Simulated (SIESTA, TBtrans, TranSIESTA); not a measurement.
# Transport through 4 layers of Au in Al(111), on the host's in-plane sites (partly relaxed at zero bias, lead layers held), part 2 of 5

How does 4 layers of Au in Al(111), on the host's in-plane sites (partly relaxed at zero bias, lead layers held) carry current as the voltage rises? The current runs along the third cell vector; the first and last atoms are layers of the leads.

SIESTA 5.4.2, TranSIESTA 5.4.2 and TBtrans 5.4.2; PBE, numerical atomic orbitals (SZP), PseudoDojo norm-conserving files converted to PSML; periodic bulk run (the session's first sound run).

So far. Step 2 (Relaxing the channel): One of the self-consistent cycles on the way hit its cap; the geometry one move past that of the least force is carried on. Step 3 (The electrode): SIESTA lists orbital radii in bohr. The longest on the lead's atoms, 7.97 bohr, is 4.22 Å, so two such orbitals overlap up to 8.43 Å; the nearest atoms of layers two apart are 9.47 Å apart. The projectors of the pseudopotentials let the Hamiltonian reach a little farther than the overlap.

## (4) The junction at zero bias, case first run

This step: PBE, numerical atomic orbitals (SZP), PseudoDojo norm-conserving files converted to PSML; open system by non-equilibrium Green functions (TranSIESTA 5.4.2).

System of this step: 4 layers of Au in Al(111), on the host's in-plane sites as built, then partly relaxed. The cell holds 18 atoms: 14 Al and 4 Au. Cell: a = 2.857 Å, b = 2.857 Å, c = 42.915 Å, α = 90.0°, β = 90.0°, γ = 60.0°. Regions: left electrode layer, 3 atoms (3 Al); scattering region, 12 atoms (8 Al and 4 Au); right electrode layer, 3 atoms (3 Al). The structure's axis is c.

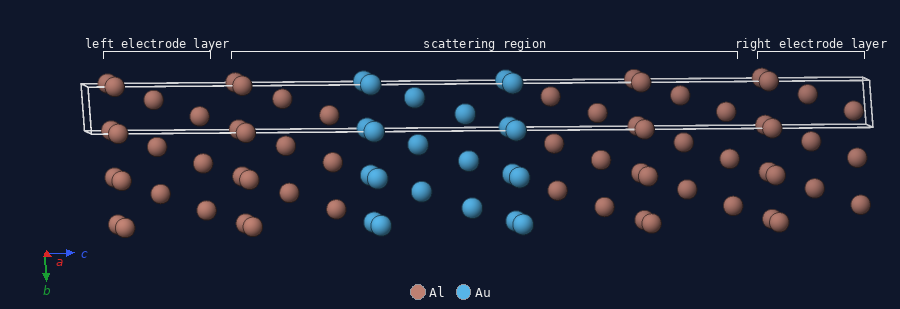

The cell of this step (aluminium pink, gold blue). 1×3×1 cells are drawn. Some periodic images of atoms are drawn too.

Now the junction itself. A periodic cycle gives a start, then the density is found from Green functions with open boundaries, summed on a complex contour that starts below the deepest valence shell.

DEV.fdf

```
SystemLabel DEV
NumberOfAtoms 18
NumberOfSpecies 2
%block ChemicalSpeciesLabel
  1 13 Al
  2 79 Au
%endblock ChemicalSpeciesLabel
LatticeConstant 1.0 Ang
%block LatticeVectors
  2.856711 0.000000 0.000000
  1.428356 2.473985 0.000000
  0.000000 0.000000 42.914871
%endblock LatticeVectors
AtomicCoordinatesFormat Ang
%block AtomicCoordinatesAndAtomicSpecies
  0.000000 0.000000 1.166248 1
  1.428356 0.824662 3.498743 1
  2.856711 1.649323 5.831238 1
  0.000000 0.000000 8.175582 1
  1.428356 0.824662 10.566768 1
  2.856712 1.649323 12.953999 1
  0.000000 0.000000 15.225312 2
  1.428356 0.824662 17.829667 2
  2.856711 1.649323 20.420963 2
  0.000000 0.000000 23.023688 2
  1.428355 0.824662 25.295891 1
  2.856711 1.649323 27.683139 1
  0.000000 0.000000 30.073829 1
  1.428356 0.824662 32.415825 1
  2.856711 1.649323 34.747527 1
  0.000000 0.000000 37.083633 1
  1.428356 0.824662 39.416128 1
  2.856711 1.649323 41.748623 1
%endblock AtomicCoordinatesAndAtomicSpecies
XC.Functional GGA
XC.Authors PBE
PAO.BasisSize SZP
PAO.EnergyShift 0.01 Ry
PAO.SplitNorm 0.15
Mesh.Cutoff 300 Ry
ElectronicTemperature 300 K
Spin non-polarized
MaxSCFIterations 200
SCF.MustConverge true
SCF.DM.Tolerance 0.002
SCF.H.Tolerance 0.03 eV
TS.SCF.DM.Tolerance 0.0001
TS.SCF.H.Tolerance 2.205e-04 Ry
SCF.Mixer.Method Pulay
SCF.Mixer.Weight 0.05
SCF.Mixer.History 10
WriteMullikenPop 1
%block kgrid.MonkhorstPack
  10 0 0 0.0
  0 10 0 0.0
  0 0 2 0.0
%endblock kgrid.MonkhorstPack
%block TS.Elecs
  Left
  Right
%endblock TS.Elecs
%block TS.Elec.Left
  HS ELEC.TSHS
  DM-init bulk
  chemical-potential Left
  semi-inf-direction -A3
  electrode-position 1
  bulk true
  Eta 0.0001 eV
  Out-of-core true
  tbt.Out-of-core false
%endblock TS.Elec.Left
%block TS.Elec.Right
  HS ELEC.TSHS
  DM-init bulk
  chemical-potential Right
  semi-inf-direction +A3
  electrode-position end -1
  bulk true
  Eta 0.0001 eV
  Out-of-core true
  tbt.Out-of-core false
%endblock TS.Elec.Right
%block TS.ChemPots
  Left
  Right
%endblock TS.ChemPots
%block TS.ChemPot.Left
  mu V/2
  contour.eq
    begin
      C-Left
      T-Left
    end
%endblock TS.ChemPot.Left
%block TS.Contour.C-Left
  part circle
  from -130.0 eV + V/2 to -10 kT + V/2
  points 40
  method g-legendre
%endblock TS.Contour.C-Left
%block TS.Contour.T-Left
  part tail
  from prev to inf
  points 10
  method g-fermi
%endblock TS.Contour.T-Left
%block TS.ChemPot.Right
  mu -V/2
  contour.eq
    begin
      C-Right
      T-Right
    end
%endblock TS.ChemPot.Right
%block TS.Contour.C-Right
  part circle
  from -130.0 eV - V/2 to -10 kT - V/2
  points 40
  method g-legendre
%endblock TS.Contour.C-Right
%block TS.Contour.T-Right
  part tail
  from prev to inf
  points 10
  method g-fermi
%endblock TS.Contour.T-Right
TS.Elecs.Neglect.Principal true
TS.Contours.Eq.Pole 2.5 eV
%block TS.Contours.nEq
  neq
%endblock TS.Contours.nEq
%block TS.Contour.nEq.neq
  part line
  from -|V|/2 - 5 kT to |V|/2 + 5 kT
  delta 0.02 eV
  method mid-rule
%endblock TS.Contour.nEq.neq
Diag.ParallelOverK true
SaveElectrostaticPotential true
DM.UseSaveDM true
SolutionMethod transiesta
TS.Voltage 0 eV
TS.SCF.dQ.Converge false
TS.Contours.nEq.Eta 0.005 eV
```

Launch:

```
OMP_NUM_THREADS=1 mpirun -n 4 siesta DEV.fdf > main.scf0.out
```

Log:

```text
[set-up: chosen lines alone; mixer, timer, moment and ruler lines and repeats of a warning are left out throughout]
                           *  WELCOME TO SIESTA  *
reinit: Reading from file DEV.fdf
reinit: System Label: DEV
Semicore shell(s) with  8 electrons included in the valence for Au
# WARNING: This information might be incomplete!
siesta: System type = bulk
initatomlists: Number of atoms, orbitals, and projectors:     18   178   352
redata: Spin configuration                          = none
redata: Mesh Cutoff                                 =   300.0000 Ry
redata: Max. number of SCF Iter                     =      200
Total number of electrons:   118.000000
siesta: k-grid: Number of k-points = 116
Electrode: Left has very few k-points in the semi-infinite direction, at least 20 is recommended.
ts: Voltage                                         =    0.0000 Volts
ts: Electronic temperature                          =  300.000000 K
ts: Solution method                                 =    BTD
ts:           >> Electrodes <<
ts: >> Left
ts:   Semi-infinite direction for electrode         = negative wrt. E3
ts:   Chemical shift                                =    0.000000 eV
ts:   Electronic temperature                        =  300.000000 K
ts:   Bulk H, S in electrode region                 =    T
ts: >> Right
ts:   Semi-infinite direction for electrode         = positive wrt. E3
ts:   Chemical shift                                =    0.000000 eV
ts:   Electronic temperature                        =  300.000000 K
ts:   Bulk H, S in electrode region                 =    T
ts:            >> Residual contour <<
ts:    Number of poles                              =   16
ts:          >> Equilibrium contour <<
 Left principal cell is extending out with 384 elements:
    Atom 3 connects with atom 1
    Orbital 25 connects with orbital 7
    Hamiltonian value: |H(25,4408)|@R=2 =  0.108E-06 eV
    Overlap          :  S(25,4408)|@R=2 =   0.00
 Right principal cell is extending out with 384 elements:
    Atom 1 connects with atom 3
    Orbital 7 connects with orbital 25
    Hamiltonian value: |H(7,6802)|@R=-2 =  0.108E-06 eV
    Overlap          :  S(7,6802)|@R=-2 =   0.00
Attempting to read DM, EDM from TSDE file... Failed...
Attempting to read DM from file... Failed...
transiesta: Initialization run using siesta
InitMesh: MESH = 30 x 30 x 450 = 405000
InitMesh: Mesh cutoff (required, used) =   300.000   303.887 Ry
[...]
iscf     Eharris(eV)        E_KS(eV)     FreeEng(eV)     dDmax    Ef(eV) dHmax(eV)
   scf:    1    11616.121030    -7487.386386    -7487.413165  1.088332 -2.113762**********
   scf:    2   214342.225820    44612.979716    44612.973242 12.222684-58.804708**********
   scf:    3   -12239.418102    12995.504513    12995.485207  9.508106-13.306328**********
   scf:    4    42234.583497    26937.682081    26937.669760  1.826059-22.314586**********
   scf:    5    27374.131690    27149.778362    27149.769544  0.711891-17.121660**********
   scf:    6    26921.763255    27035.193680    27035.187275  0.068704-16.521223**********
   scf:    7    27472.814493    27238.375943    27238.366976  1.739711-50.675191**********
   scf:    8   -25241.436942    -8822.162983    -8822.176790  4.170872 -3.054861**********
   scf:    9   989592.730501   296420.267710   296420.262946 19.407098 44.018547**********
   scf:   10   786874.377936   523243.988107   523243.940425 10.553371122.438719**********
   scf:   11   564916.400663   543917.288006   543917.277499  4.502932176.394363**********
   scf:   12   503161.451874   523405.076978   523405.006722  4.345687150.529075**********
[... 77 further cycles ...]
ts-scf:    6   -17201.304008   -17201.288131   -17201.288131  0.000503 -4.819949  0.171870
ts-q:         D        E1        C1        E2        C2         dQ
ts-q:    99.396     8.388     0.603     8.388     0.610 -0.287E-02
ts-scf:    7   -17201.307615   -17201.296601   -17201.296601  0.000172 -4.819949  0.052891
ts-q:    99.397     8.388     0.603     8.388     0.610 -0.234E-02
ts-scf:    8   -17201.304455   -17201.300253   -17201.300253  0.000139 -4.819949  0.045747
ts-q:    99.397     8.388     0.603     8.388     0.610 -0.256E-02
ts-scf:    9   -17201.297808   -17201.299155   -17201.299155  0.000251 -4.819949  0.025292
ts-q:    99.396     8.388     0.602     8.388     0.610 -0.295E-02
ts-scf:   10   -17201.294050   -17201.296807   -17201.296807  0.000230 -4.819949  0.021577
ts-q:    99.397     8.388     0.602     8.388     0.611 -0.257E-02
ts-scf:   11   -17201.298220   -17201.297324   -17201.297324  0.000501 -4.819949  0.047709
ts-q:    99.397     8.388     0.602     8.388     0.611 -0.300E-02
ts-scf:   12   -17201.293013   -17201.295400   -17201.295400  0.000073 -4.819949  0.017018
ts-q:    99.397     8.388     0.602     8.388     0.611 -0.297E-02
ts-scf:   13   -17201.295470   -17201.295417   -17201.295417  0.000008 -4.819949  0.017556
ts-q:    99.397     8.388     0.602     8.388     0.610 -0.310E-02
ts-scf:   14   -17201.293256   -17201.294407   -17201.294407  0.000084 -4.819949  0.007624
ts-q:    99.397     8.388     0.602     8.388     0.610 -0.302E-02
ts-scf:   15   -17201.295714   -17201.295016   -17201.295016  0.000057 -4.819949  0.008957
ts-q:    99.397     8.388     0.602     8.388     0.610 -0.296E-02
ts-scf:   16   -17201.296832   -17201.295894   -17201.295894  0.000046 -4.819949  0.004587
ts-q:    99.397     8.388     0.602     8.388     0.610 -0.294E-02
ts-scf:   17   -17201.296259   -17201.296065   -17201.296065  0.000020 -4.819949  0.001709
SCF Convergence by DM+H criterion
max |DM_out - DM_in|         :     0.0000202265
max |H_out - H_in|      (eV) :     0.0017085458
     Q(TS) - Q(dev)          :    -0.0029377375
SCF cycle converged after 17 iterations
[...]
siesta: E_KS(eV) =           -17002.8024
[...]
Max    0.628413    constrained
[...]
Max    0.628413    constrained
[...]
transiesta: Charge distribution, target =    118.00000
Total charge                  [Q]  :    117.99706
Device                        [D]  :     99.39657
Left                          [E1] :     8.38795
Left                 / device [C1] :     0.60208
Right                         [E2] :     8.38795
Right                / device [C2] :     0.61045
Other                         [O]  :      0.61205
Excess charge                [dQ]  : -2.93774E-03
[...]
siesta: Final energy (eV):
siesta:  Band Struct. =   -3187.206204
siesta:       Kinetic =    4914.185855
siesta:       Hartree =  108672.352496
siesta:         Edftu =       0.000000
siesta:       Eso     =       0.000000
siesta:    Ext. field =       0.000000
siesta:         Exch. =   -3017.542514
siesta:         Corr. =    -225.472843
siesta:     Bulk bias =       0.000000
siesta:   Exch.-corr. =   -3243.015357
siesta:  Ion-electron = -223003.660679
siesta:       Ion-ion =   95657.335282
siesta:       Ekinion =       0.000000
siesta: D3 dispersion =       0.000000
siesta:         Total =  -17002.802403
ts:         E-dN  =       0.000000
ts:     Band Stru =   -3023.478714
ts:       Kinetic =    4786.238884
ts:      Ion-elec = -223074.207370
ts:         Total =  -17201.296065
siesta:         Fermi =      -4.819949
siesta: Atomic forces (eV/Ang):
siesta:      1    0.000000   -0.000000   -0.001085
siesta:      2   -0.000001   -0.000001    0.022224
siesta:      3    0.000000    0.000001   -0.022789
siesta:      4   -0.000000    0.000000    0.204017
siesta:      5    0.000000   -0.000000    0.090727
siesta:      6    0.000002    0.000002    0.627026
siesta:      7   -0.000001   -0.000001    0.181399
siesta:      8    0.000000    0.000000    0.027439
siesta:      9   -0.000000   -0.000000   -0.029019
siesta:     10    0.000001    0.000001   -0.174386
siesta:     11   -0.000002   -0.000002   -0.628413
siesta:     12   -0.000000    0.000000   -0.092147
siesta:     13    0.000000   -0.000000   -0.154319
siesta:     14   -0.000001   -0.000001   -0.036139
siesta:     15    0.000001    0.000001   -0.001150
siesta:     16    0.000000   -0.000000    0.026907
siesta:     17   -0.000001   -0.000001   -0.037175
siesta:     18    0.000001    0.000001    0.000484
siesta: ----------------------------------------
siesta:    Tot    0.000000   -0.000000    0.003602
[...]
WARNING: BASIS_ENTHALPY and BASIS_HARRIS_ENTHALPY files are deprecated. They will be removed in future releases.
[...]
Mulliken Atomic Populations:
Atom #   charge [q] valence [e]  Species
     1    -0.000006    3.000006  Al
     2     0.000154    2.999846  Al
     3     0.004834    2.995166  Al
     4    -0.004122    3.004122  Al
     5     0.009262    2.990738  Al
     6    -0.185376    3.185376  Al
     7     0.158724   18.841276  Au
     8     0.018036   18.981964  Au
     9     0.017952   18.982048  Au
    10     0.158413   18.841587  Au
    11    -0.185173    3.185173  Al
    12     0.008978    2.991022  Al
    13     0.000478    2.999522  Al
    14    -0.000726    3.000726  Al
    15     0.000712    2.999288  Al
    16     0.001450    2.998550  Al
    17    -0.000654    3.000654  Al
    18     0.000002    2.999998  Al
--------------------
 Total     0.002938
[...]
Job completed
Job completed
```

It took 4.1 min on 4 MPI ranks of Arm Neoverse V2, shared host; peak memory 1.1 GiB.

This step gave:

```yaml
orbitals: 178
excess_charge_of_the_open_region: -0.00294 e
```

The open region is not held to a fixed charge; it ends 0.0029 electron under neutrality, which is small. The largest force on an atom between the electrode layers and over 3 Å from them is 0.63 eV/Å.

## (5) T(E) at 0 V, case first run

This step: PBE, numerical atomic orbitals (SZP), PseudoDojo norm-conserving files converted to PSML; open system by non-equilibrium Green functions (TBtrans 5.4.2).

T(E) comes from the Green function of the saved Hamiltonian with both leads attached, energy by energy.

TBT.fdf

```
TS.Voltage 0 eV
%block TBT.k
  18 0 0 0.0
  0 18 0 0.0
  0 0 1 0.0
%endblock TBT.k
%block TBT.Contour.line
  from -1.02 eV to 1.02 eV
  delta 0.04 eV
  method mid-rule
%endblock TBT.Contour.line
TBT.T.Bulk true
TBT.DOS.Gf true
TBT.T.Eig 0
TBT.Elecs.Eta 0.0001 eV
%include DEV.fdf
```

Launch:

```
OMP_NUM_THREADS=1 mpirun -n 4 tbtrans TBT.fdf > main.tbt0.out
```

Log:

```text
[set-up: chosen lines alone; mixer, timer, moment and ruler lines and repeats of a warning are left out throughout]
                           *  WELCOME TO TBtrans  *
reinit: Reading from file TBT.fdf
reinit: System Label: DEV
tbt: Number of transport k-points = 164
tbt: Electronic temperature (reference)             =  300.0000 K
tbt: No applied bias
tbt:           >> Electrodes <<
tbt: >> Left
tbt:   Chemical shift                               =    0.000000 eV
tbt:   Electronic temperature                       =  300.000000 K
tbt:   Electrode self-energy imaginary Eta          =  0.1000E-03 eV
tbt: >> Right
tbt:   Chemical shift                               =    0.000000 eV
tbt:   Electronic temperature                       =  300.000000 K
tbt:   Electrode self-energy imaginary Eta          =  0.1000E-03 eV
ts:              >> TBtrans contour <<
 Left principal cell is extending out with 384 elements:
    Atom 3 connects with atom 1
    Orbital 25 connects with orbital 7
    Hamiltonian value: |H(25,4408)|@R=2 =  0.108E-06 eV
    Overlap          :  S(25,4408)|@R=2 =   0.00
 Right principal cell is extending out with 384 elements:
    Atom 1 connects with atom 3
    Orbital 7 connects with orbital 25
    Hamiltonian value: |H(7,6802)|@R=-2 =  0.108E-06 eV
    Overlap          :  S(7,6802)|@R=-2 =   0.00
Region (12): [A]-device
  [ 4 -- 15 ]
  [ 1 -- 3 ]
  [ 4 -- 6 ]
  [ 16 -- 18 ]
  [ 12 -- 15 ]
Region (4): [TRI] device region
tbt: [memory] sum of electrode and sparse: 6.570 MB
tbt: Estimated file size of DEV.TBT.nc: 5.785 MB
[...]
Currents (ensure entire Fermi function window):
Left -> Right, V [V] / I [A]:  0.00000     V /  0.00000     A
Left -> Right, V [V] / P [W]:  0.00000     V /  0.00000     W
```

Wall time 11 s (4 MPI ranks); peak memory 0.18 GiB.

This step gave:

```yaml
transmission_at_the_fermi_level: 0.5857
open_channels_of_the_lead: 1.299
conductance: 0.5918 G₀
conductance_per_area: 6.49e14 S/m²
```

One spin. Transmission against energy, zero at the Fermi level:

| energy (eV) | transmission |
| --- | --- |
| -1.000 | 0.554 |
| -0.840 | 0.585 |
| -0.680 | 0.572 |
| -0.520 | 0.560 |
| -0.400 | 0.563 |
| -0.240 | 0.591 |
| -0.160 | 0.597 |
| -0.080 | 0.586 |
| 0.000 | 0.586 |
| 0.080 | 0.626 |
| 0.240 | 0.691 |
| 0.400 | 0.661 |
| 0.480 | 0.690 |
| 0.520 | 0.679 |
| 0.680 | 0.694 |
| 0.840 | 0.702 |
| 1.000 | 0.690 |

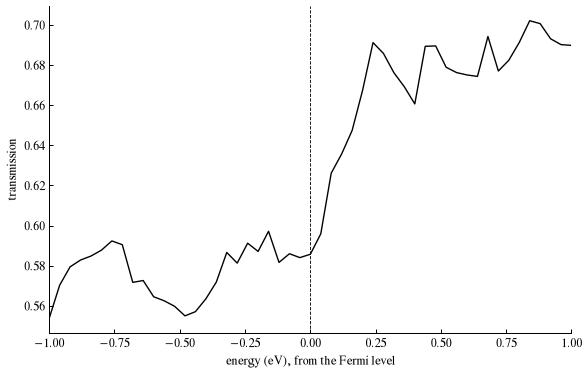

Transmission, plotted against energy.

At the mean Fermi level; k in fractions of b1, b2. Transmission by k, the first 40 of 164 rows:

| k1 | k2 | weight | t |
| --- | --- | --- | --- |
| -0.4444 | 6.92e-18 | 0.006173 | 0.1832 |
| -0.3889 | -4.27e-18 | 0.006173 | 0.9952 |
| -0.3333 | 5.19e-18 | 0.006173 | 0.8902 |
| -0.2778 | -6.00e-18 | 0.006173 | 0.719 |
| -0.2222 | 3.46e-18 | 0.006173 | 0.8595 |
| -0.1667 | 2.59e-18 | 0.006173 | 0.9687 |
| -0.1111 | 1.73e-18 | 0.006173 | 0.4944 |
| -0.05556 | 8.65e-19 | 0.006173 | 0.2316 |
| 0 | 0 | 0.003086 | 0.1732 |
| 0.5 | -1.21e-17 | 0.003086 | 0.4661 |
| -0.4444 | 0.05556 | 0.006173 | 0.439 |
| -0.3889 | 0.05556 | 0.006173 | 0.9735 |
| -0.3333 | 0.05556 | 0.006173 | 0.9984 |
| -0.2778 | 0.05556 | 0.006173 | 0.7163 |
| -0.2222 | 0.05556 | 0.006173 | 0.7533 |
| -0.1667 | 0.05556 | 0.006173 | 0.9546 |
| -0.1111 | 0.05556 | 0.006173 | 0.8296 |
| -0.05556 | 0.05556 | 0.006173 | 0.3922 |
| 0 | 0.05556 | 0.006173 | 0.2316 |
| 0.05556 | 0.05556 | 0.006173 | 0.2316 |
| 0.1111 | 0.05556 | 0.006173 | 0.3922 |
| 0.1667 | 0.05556 | 0.006173 | 0.8296 |
| 0.2222 | 0.05556 | 0.006173 | 0.9546 |
| 0.2778 | 0.05556 | 0.006173 | 0.7533 |
| 0.3333 | 0.05556 | 0.006173 | 0.7162 |
| 0.3889 | 0.05556 | 0.006173 | 0.9984 |
| 0.4444 | 0.05556 | 0.006173 | 0.9734 |
| 0.5 | 0.05556 | 0.006173 | 0.4389 |
| -0.4444 | 0.1111 | 0.006173 | 0.05944 |
| -0.3889 | 0.1111 | 0.006173 | 0.003035 |
| -0.3333 | 0.1111 | 0.006173 | 0.9995 |
| -0.2778 | 0.1111 | 0.006173 | 0.9068 |
| -0.2222 | 0.1111 | 0.006173 | 0.7765 |
| -0.1667 | 0.1111 | 0.006173 | 0.7853 |
| -0.1111 | 0.1111 | 0.006173 | 0.9805 |
| -0.05556 | 0.1111 | 0.006173 | 0.8296 |
| 0 | 0.1111 | 0.006173 | 0.4944 |
| 0.05556 | 0.1111 | 0.006173 | 0.3922 |
| 0.1111 | 0.1111 | 0.006173 | 0.4944 |
| 0.1667 | 0.1111 | 0.006173 | 0.8296 |

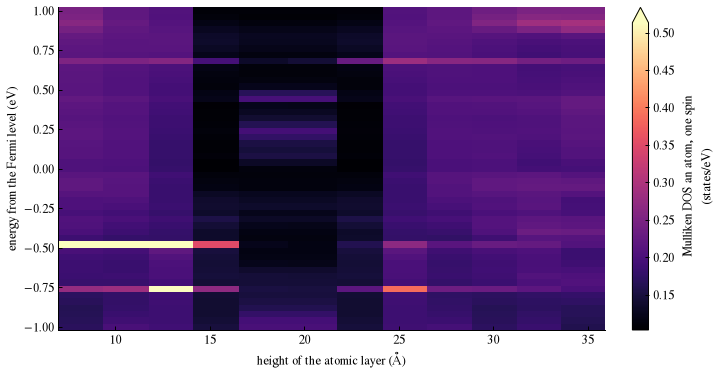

Mulliken DOS an atom, one spin over height of the atomic layer and energy from the Fermi level.

One spin. The open channels of the lead by energy, zero at the Fermi level:

| energy (eV) | open channels of the lead |
| --- | --- |
| -1.000 | 1.24 |
| -0.880 | 1.21 |
| -0.760 | 1.24 |
| -0.640 | 1.24 |
| -0.520 | 1.24 |
| -0.400 | 1.24 |
| -0.280 | 1.21 |
| -0.160 | 1.30 |
| -0.040 | 1.37 |
| 0.000 | 1.30 |
| 0.040 | 1.30 |
| 0.160 | 1.41 |
| 0.280 | 1.41 |
| 0.400 | 1.45 |
| 0.520 | 1.48 |
| 0.640 | 1.48 |
| 0.760 | 1.48 |
| 0.880 | 1.60 |
| 1.000 | 1.54 |

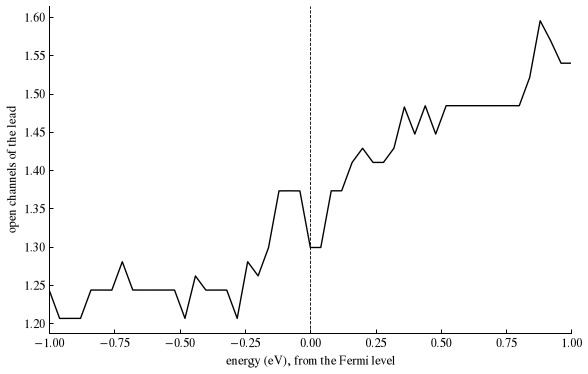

Open channels of the lead against energy.

The density of states, device has structure finer than the step of the table below, so its rows give means over 0.1 eV, whole bins alone (the curve runs from -1 to 1 eV). Peaks (eV: height): -0.76: 3.14, -0.48: 3.97, 0.44: 2.34, 0.68: 2.74, 0.92: 2.42.

One spin; device region. Density of states, device against energy, zero at the Fermi level; means over each step:

| energy (eV) | density of states, device (states/eV) |
| --- | --- |
| -0.9 | 2.03 |
| -0.8 | 2.29 |
| -0.7 | 2.27 |
| -0.6 | 2.08 |
| -0.5 | 2.75 |
| -0.4 | 2.18 |
| -0.3 | 2.13 |
| -0.2 | 2.13 |
| -0.1 | 2.13 |
| 0.0 | 2.04 |
| 0.1 | 2.09 |
| 0.2 | 2.18 |
| 0.3 | 2.15 |
| 0.4 | 2.18 |
| 0.5 | 2.16 |
| 0.6 | 2.11 |
| 0.7 | 2.34 |
| 0.8 | 2.21 |
| 0.9 | 2.35 |

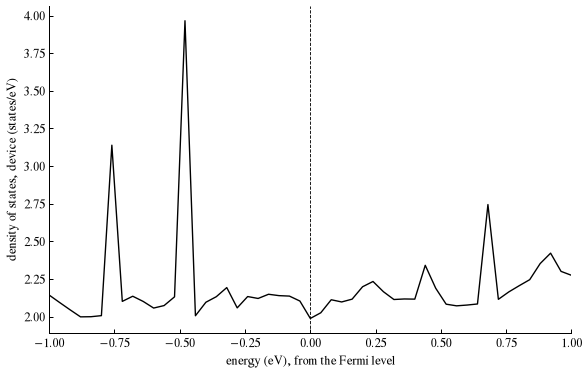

Density of states, device, plotted against energy.

The conductance is 0.592 G0. By hand: With G0 = 2e²/h = 77.48 µS, G = 0.592 × 77.48 µS = 45.8 µS, a resistance of 21.8 kΩ a cell. Per area that is a resistance of 0.00154 Ω µm², or 0.856 fΩ m² once the contact resistance of the lead's 1.330 channels (thermal mean) is taken off.

(Part 2 of 5 ends here.)

[Logs are printed without paths, hosts, clocks, repeated set-up lines and the standing remarks that a program may print on its own settings, such as how far it seeks lower states.]

[Hosts, paths, dates, database ids (printed as entryN), source tags and the programs' standing remarks are cut or masked in the printed files.]

[The hand estimate by Mott's formula is printed only where it lies within 25 % of the full integral.]
